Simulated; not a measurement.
# What a change does: single-point calculation on CH$_{3}$B$_{2}$Si

System: CH$_{3}$B$_{2}$Si, multiplicity 2.
Method of run A: UKS B3LYP-D4/def2-TZVPP.

The geometry comes from this level: PBE0-D4/def2-TZVP. Text and figures count atoms from 1; the logs count them from 0 in places.

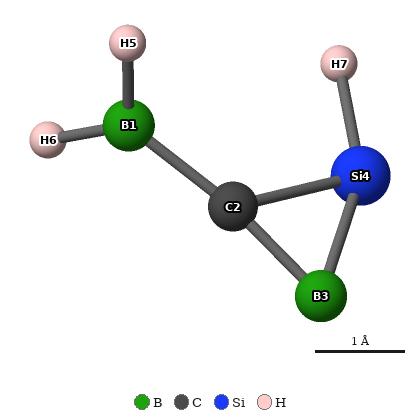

Figure 1. The structure as given in the input (ball-and-stick view, seen at a tilt; atoms are numbered from 1 in the order of the input). Bond lengths as drawn: B–C 1.42 to 1.49 Å, B–H 1.20 Å, B–Si 1.89 Å, C–Si 1.85 Å and H–Si 1.50 Å.

### Input file, run A
```yaml
crystal:
  periodic: [false, false, false]
  atoms:
    - {symbol: B, position_ang: [-0.436203, 1.073553, -0.186558]}
    - {symbol: C, position_ang: [0.167930, 0.068173, 0.732195]}
    - {symbol: B, position_ang: [0.725216, -0.707818, 1.786669]}
    - {symbol: Si, position_ang: [0.618273, -1.618231, 0.132501]}
    - {symbol: H, position_ang: [0.268095, 1.803105, -0.822076]}
    - {symbol: H, position_ang: [-1.624064, 1.121654, -0.323822]}
    - {symbol: H, position_ang: [0.280743, -1.740435, -1.318909]}
basis:
  gaussian: {orbitals: def2-TZVPP}
magnetization: {spin_polarized: true, initial_magnetization: 1}
hamiltonian: {xc: {name: B3LYP}, dispersion: d4}
```

Command:
```bash
dft run in.yaml --threads 2 --pin off --events-out ev --progress --plain --max-ram 4352MiB
```

Hardware: 2 threads of Arm Neoverse V2, 23 GiB of memory available, shared host.

### Output (run A)
```
Functional definition: B3LYP
  parameter a0 = 0.2
  parameter ax = 0.72
  parameter ac = 0.81
  exchange = (1 - a0 - ax)*slater_x + ax*b88_x + a0*exact_x
  correlation = (1 - ac)*vwn_rpa_c + ac*lyp_c
986 factors; their error is unknown
mean field evaluation 1: about -10298.7686 eV, gradient 5.0e1 eV
mean field evaluation 2: about -10216.4243 eV, gradient 1.1e2 eV
mean field evaluation 4: about -10311.7439 eV, gradient 1.4e1 eV
mean field evaluation 8: about -10313.1953 eV, gradient 1.1e-1 eV
mean field evaluation 16: about -10313.2028 eV, gradient 9.1e-4 eV
mean field -10313.20280209 eV, -379.0032124368 hartree, gradient 3.9e-5 eV, S^2 0.762720; 0 other end points of the search recorded, 0 dependent functions left out
reference -10313.20305142 eV, -379.0032215995 hartree; 17, 16 occupied and 160, 161 virtual orbitals, 986 factors
Total energy: -10313.47920231 eV, -379.0133699578 hartree
```

The input of run B differs as follows (lines with − go, lines with + come):
```diff
-    - {symbol: B, position_ang: [-0.436203, 1.073553, -0.186558]}
-    - {symbol: C, position_ang: [0.167930, 0.068173, 0.732195]}
-    - {symbol: B, position_ang: [0.725216, -0.707818, 1.786669]}
-    - {symbol: Si, position_ang: [0.618273, -1.618231, 0.132501]}
-    - {symbol: H, position_ang: [0.268095, 1.803105, -0.822076]}
-    - {symbol: H, position_ang: [-1.624064, 1.121654, -0.323822]}
-    - {symbol: H, position_ang: [0.280743, -1.740435, -1.318909]}
+    - {symbol: B, position_ang: [0.155880, 0.424369, 1.174045]}
+    - {symbol: C, position_ang: [-0.349121, 0.831050, -0.188020]}
+    - {symbol: B, position_ang: [0.775074, -0.889900, 1.726369]}
+    - {symbol: Si, position_ang: [0.353880, -1.043846, -0.085457]}
+    - {symbol: H, position_ang: [0.236002, 1.502770, -0.814134]}
+    - {symbol: H, position_ang: [-1.418482, 0.906226, -0.378829]}
+    - {symbol: H, position_ang: [0.302006, -1.819518, -1.345681]}
```

Predict how the results change.

With the same method and basis, run B lies 7.2 kcal/mol higher.

### Output (run B)
```
Functional definition: B3LYP
  parameter a0 = 0.2
  parameter ax = 0.72
  parameter ac = 0.81
  exchange = (1 - a0 - ax)*slater_x + ax*b88_x + a0*exact_x
  correlation = (1 - ac)*vwn_rpa_c + ac*lyp_c
986 factors; their error is unknown
mean field evaluation 1: about -10302.2611 eV, gradient 4.4e1 eV
mean field evaluation 2: about -10277.6009 eV, gradient 7.3e1 eV
mean field evaluation 4: about -10312.2936 eV, gradient 9.6e0 eV
mean field evaluation 8: about -10312.9072 eV, gradient 1.7e-1 eV
mean field evaluation 16: about -10312.9140 eV, gradient 8.8e-4 eV
mean field -10312.91402390 eV, -378.9926000340 hartree, gradient 3.3e-5 eV, S^2 0.760256; 0 other end points of the search recorded, 0 dependent functions left out
reference -10312.91426952 eV, -378.9926090604 hartree; 17, 16 occupied and 160, 161 virtual orbitals, 986 factors
Total energy: -10313.16535972 eV, -379.0018364553 hartree
```

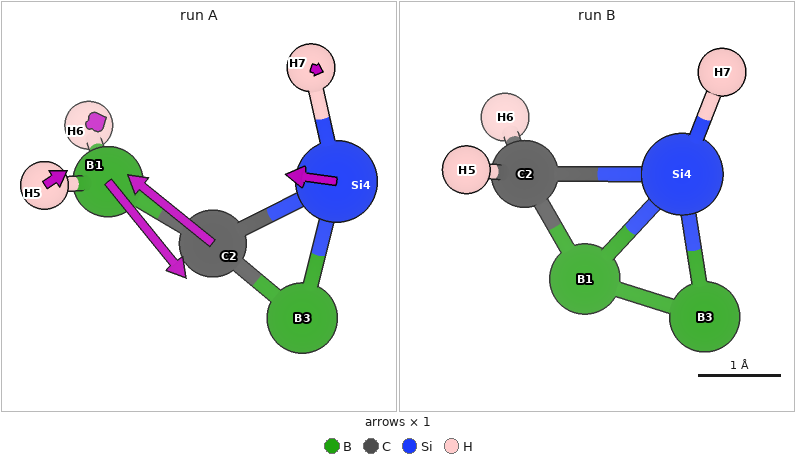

Figure 2. The two input geometries at one scale (ball-and-stick view, seen at a tilt). The pink arrows on the first give the shifts of the atoms after the best rigid fit, at true length. B1 moves most after the best rigid fit: 1.54 Å. By element the largest moves are B 1.54 Å, C 1.35 Å, Si 0.66 Å, H 0.35 Å. Among the contacts that change: C2–B3 1.423 → 2.809 Å, B1–B3 2.901 → 1.554 Å, C2–H5 2.331 → 1.089 Å, B1–H5 1.197 → 2.263 Å.

### The two runs side by side

```tsv
quantity	run A	run B
outcome	converged	converged
total energy (hartree)	−379.013370	−379.001836
⟨S²⟩	0.763	0.760
basis functions	177	177
wall time (shared host)	4.6 s	4.7 s
```
